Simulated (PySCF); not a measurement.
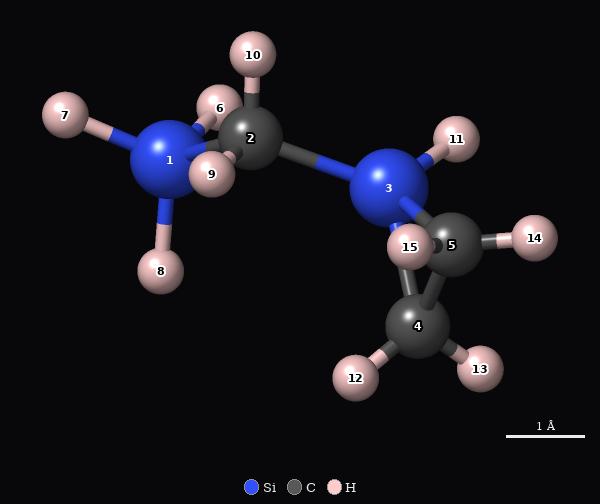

Fig. 1: The structure (ball-and-stick view, seen at a tilt; atoms are numbered from 1 in the order of the input). Bond lengths as drawn: C–C 1.54 Å, C–H 1.08 to 1.09 Å, C–Si 1.88 to 1.90 Å and H–Si 1.46 to 1.47 Å.

C3H10Si2: NMR shielding calculation

System: C3H10Si2, SMILES [SiH3]C[SiH]1CC1.
Method: GIAO PBE0/pcSseg-1 NMR shielding, non-relativistic, gas phase (PySCF 2.14.0).

The geometry comes from this level: GFN2-xTB. Figures and captions count atoms from 1; the log counts them from 0 in places.

## The input
```
{"job": {"kind": "nmr", "xc": "PBE0", "basis": "pcSseg-1", "pop": true}, "charge": 0, "multiplicity": 1}
Si    -2.307007    -0.612909     0.871063
C     -1.210301     0.320564    -0.368746
Si     0.513867    -0.418162    -0.623694
C      1.926824     0.119903     0.496027
C      1.976432     0.732295    -0.917577
H     -2.486827    -1.992768     0.413967
H     -3.619505     0.036523     0.953135
H     -1.676536    -0.610596     2.191269
H     -1.103517     1.355145    -0.043574
H     -1.719976     0.354785    -1.331651
H      0.570090    -1.754563    -1.200512
H      1.755506     0.817962     1.303757
H      2.730236    -0.561840     0.735101
H      2.808555     0.418231    -1.531099
H      1.837749     1.803419    -0.969380
```

The first line tells a small driver script what to run in PySCF; the rest is the geometry in Å.

Hardware: 1 CPU thread, shared host.

Command:
```bash
OMP_NUM_THREADS=1 python <driver script> task.json out
```

## Log
```
coarse grid: 12712 points
cycle   1  E = -698.7647442560  dE =  2.282e-01  |g| = 4.709e-01  |ddm| = 3.385e+00
cycle   2  E = -698.7198331058  dE =  4.491e-02  |g| = 6.133e-01  |ddm| = 1.037e+00
cycle   3  E = -698.8239868777  dE = -1.042e-01  |g| = 4.934e-02  |ddm| = 6.669e-01
cycle   4  E = -698.8244883690  dE = -5.015e-04  |g| = 2.707e-02  |ddm| = 7.787e-02
cycle   5  E = -698.8246801015  dE = -1.917e-04  |g| = 5.236e-03  |ddm| = 2.871e-02
cycle   6  E = -698.8246879186  dE = -7.817e-06  |g| = 6.674e-04  |ddm| = 7.225e-03
final grid: 111200 points
cycle   7  E = -698.8534973387  dE = -1.991e-05  |g| = 7.038e-03  |ddm| = 1.836e-02
cycle   8  E = -698.8534877552  dE =  9.583e-06  |g| = 9.181e-03  |ddm| = 1.415e-02
cycle   9  E = -698.8535102920  dE = -2.254e-05  |g| = 5.172e-04  |ddm| = 8.472e-03
cycle  10  E = -698.8535103473  dE = -5.528e-08  |g| = 2.336e-04  |ddm| = 8.471e-04
cycle  11  E = -698.8535103624  dE = -1.509e-08  |g| = 4.287e-05  |ddm| = 2.631e-04
cycle  12  E = -698.8535103628  dE = -4.271e-10  |g| = 1.090e-05  |ddm| = 5.146e-05
```

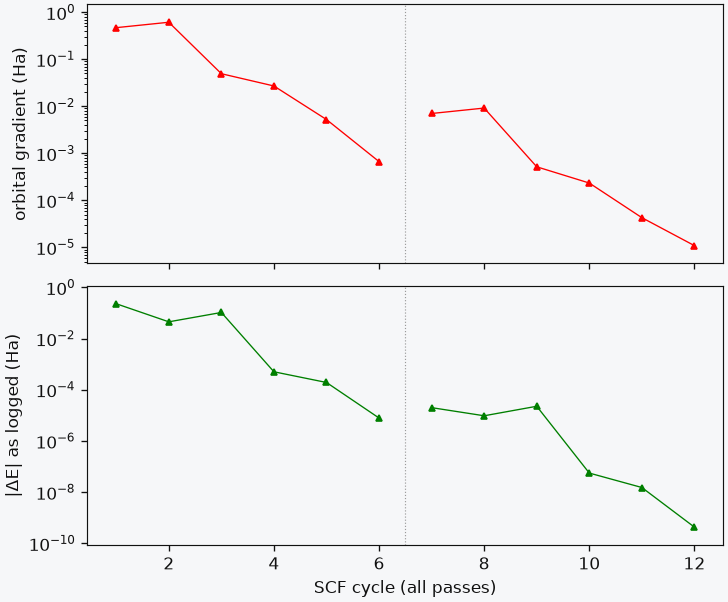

Fig. 2: Convergence of the self-consistent field: orbital gradient and size of the energy change against the SCF cycle. The dotted line marks the change from a coarse to the final integration grid. The first 6 cycles use a coarse grid, the final grid takes over at cycle 7, and the field converges after 12 cycles in all.

```
converged SCF energy = -698.8535103628

GIAO shielding tensors (ppm)
atom      isotropic    diamagn.    paramagn.     s11        s22        s33       span
  0 Si     422.558     879.256    -456.699    393.659    406.721    467.293     73.634
  1 C      200.748     257.960     -57.211    184.303    199.685    218.258     33.955
  2 Si     469.418     882.378    -412.961    345.772    360.324    702.158    356.386
  3 C      190.875     255.437     -64.562    170.123    186.100    216.402     46.278
  4 C      189.624     256.439     -66.815    170.032    182.998    215.842     45.811
  5 H       27.749      28.752      -1.003     24.293     26.110     32.843      8.550
  6 H       27.519      28.213      -0.693     23.719     25.102     33.737     10.017
  7 H       27.743      29.117      -1.374     23.936     26.758     32.535      8.599
  8 H       32.538      33.294      -0.756     26.158     30.663     40.792     14.634
  9 H       31.527      31.180       0.347     25.634     29.369     39.578     13.945
 10 H       28.623      29.931      -1.308     22.895     26.228     36.746     13.850
 11 H       31.227      32.794      -1.567     26.735     27.406     39.540     12.805
 12 H       31.221      31.240      -0.019     25.611     27.034     41.017     15.406
 13 H       31.244      30.670       0.573     25.542     26.993     41.196     15.654
 14 H       31.213      32.182      -0.969     26.190     27.735     39.713     13.523
```

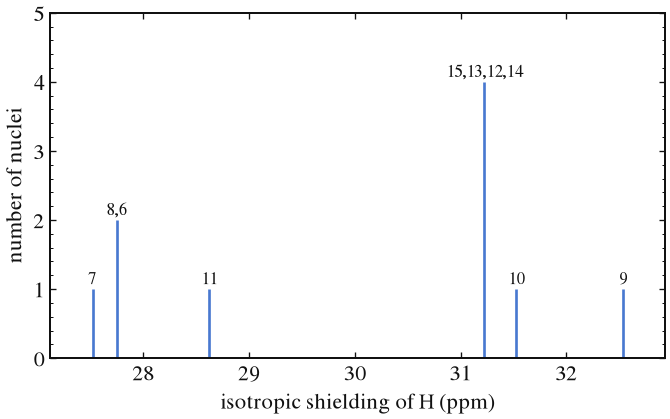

Fig. 3: Isotropic shieldings of the hydrogen nuclei in this fixed geometry, labelled by atom number; shielding grows to the right, so chemical shift grows to the left. The least shielded is H7 (27.5 ppm), the most shielded H9 (32.5 ppm).

## Summary

```tsv
quantity	value
outcome	converged
total energy	−698.853510 hartree
HOMO	−6.66 eV
LUMO	0.55 eV
dipole moment	0.64 D
isotropic shielding, Si	422.6 to 469.4 ppm
isotropic shielding, C	189.6 to 200.7 ppm
isotropic shielding, H	27.5 to 32.5 ppm
wall time	41 s
peak memory	0.76 GiB
```

## Remarks

Settings noted for this run: PBE0/pcSseg-1.

Hardware used: one thread of Intel Xeon at 2.5 GHz. The machine was shared with other jobs.
